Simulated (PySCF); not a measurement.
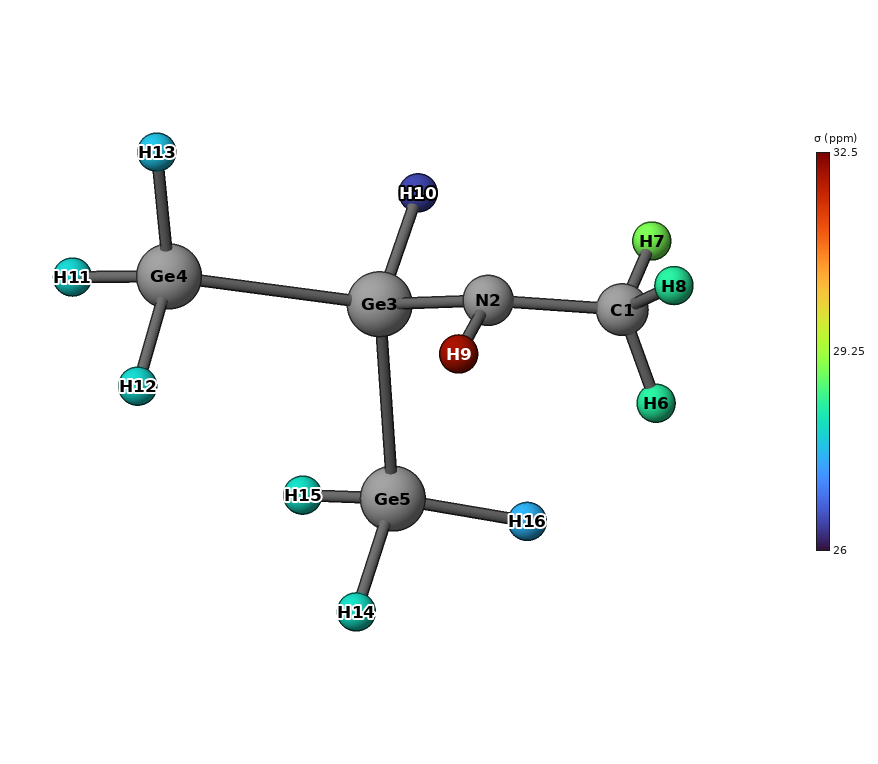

Atoms are coloured by their isotropic NMR shieldings (H only, the others grey). The geometry was computed by an optimisation with PBE0-D3(BJ)/def2-SVP. No frequency run is at hand to confirm it as a minimum. Level of theory: GIAO KT3/pcSseg-1 NMR shielding, non-relativistic, gas phase (PySCF 2.14.0).

Which H atom is the most shielded (lowest chemical shift)?

H9 (32.14 ppm).

Which H atom is the least shielded (highest chemical shift)?

H10 (26.49 ppm).

How wide is the range of H shifts?

5.65 ppm.

List the isotropic NMR shieldings of the H atoms.

| atom | σ (ppm) |
| --- | --- |
| H6 | 28.38 |
| H7 | 28.95 |
| H8 | 28.37 |
| H9 | 32.14 |
| H10 | 26.49 |
| H11 | 27.91 |
| H12 | 27.95 |
| H13 | 27.71 |
| H14 | 28.05 |
| H15 | 28.04 |
| H16 | 27.53 |

The KT3/pcSseg-1 NMR shielding run behind this (16 atoms in its input) took 84 s (wall time) on one thread of Arm Neoverse N1, with a peak memory of 0.94 GiB. The host was shared with other jobs.
